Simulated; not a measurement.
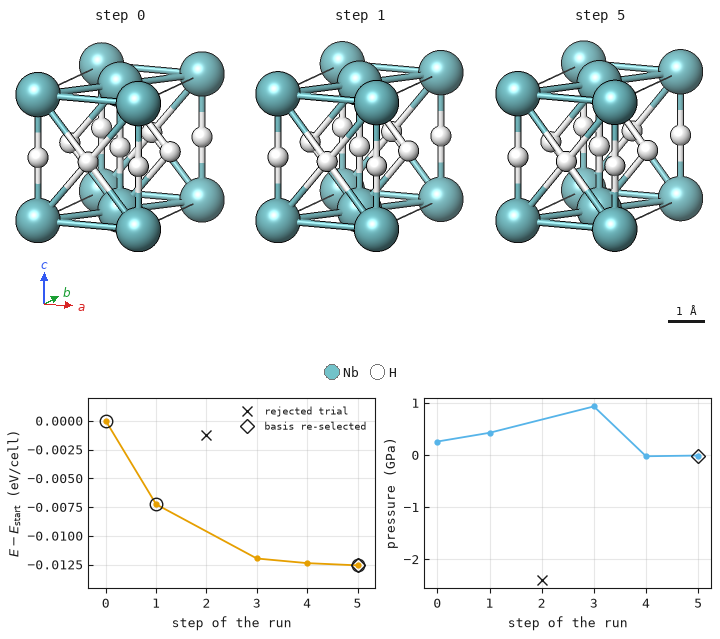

Frames of a relaxation of a crystal of NbH2 (a generated structure, set up in Cmmm) (coarse preliminary run), marked on the history of the run. A ball-and-stick model of the conventional cell (2 times the calculation's cell), seen slightly off an axis. Lengths and directions refer to the drawn axes.

Computed with DFT PBE, scalar-relativistic, plane waves, PAW. Set-up: plane-wave cutoff 420 eV; k-point mesh 6 × 6 × 6; occupations gaussian; smearing width 0.1 eV; no spin polarisation; cell and atoms relaxed; force threshold 0.04 eV/Å; at most 70 steps.

### Describe the path.

The atoms keep their places relative to the cell (all moves are under 0.005 Å). The volume changes by +0.3 %, with a 3.121 → 3.009 Å (−3.6 %), b 4.504 → 4.652 Å (+3.3 %), c 3.661 → 3.687 Å (+0.7 %). Among the contacts that change: Nb–Nb 3.121 → 3.009 Å, Nb–Nb 2.740 → 2.770 Å, H–Nb 2.405 → 2.380 Å, H–Nb 1.830 → 1.844 Å. Bond angles that change, for instance: Nb–H–Nb 99.1° → 101.6°, Nb–H–Nb 80.9° → 78.4°. The space group stays Cmmm (No. 65). Over 3 accepted moves (5 points after the start) the energy falls by 12.6 meV per cell of the calculation. All forces vanish by symmetry, so only the cell relaxes. Pressure: 0.26 GPa at the start and −0.01 GPa at the end. The line search rejected the trial step at point 2 of the run. The SCF was repeated once at an unchanged geometry on a basis and grid sized afresh for the cell, which shifted the energy by 0.2 meV per cell of the calculation at most. From step 0 to 1: energy −7.3 meV per cell of the calculation. From step 1 to 5: volume +0.4 %, energy −5.3 meV per cell of the calculation.

| step | E − E(0), meV/atom | pressure, GPa | volume, Å³/atom | note |
| --- | --- | --- | --- | --- |
| 0 | 0.00 | 0.26 | 8.577 |  |
| 1 | -2.42 | 0.43 | 8.571 |  |
| 2 | -0.41 | -2.39 | 8.773 | rejected |
| 3 | -3.99 | 0.93 | 8.545 |  |
| 4 | -4.12 | -0.02 | 8.604 |  |
| 5 | -4.19 | -0.01 | 8.604 | same geometry, new basis |

Limits of the set-up: the k-point mesh is coarse for a cell with partly filled bands.

Cost: the PBE cell relaxation behind this (3 atoms in its input) took 7 s on one thread of Arm Neoverse V2, with a peak memory of 0.28 GiB. Launch command: `dft run input.yaml --threads 1 --pin off --max-ram 2560MiB --backend cpu --events-out ev --progress --plain --runs-dir out`. The host was shared with other jobs. The program was a development build.
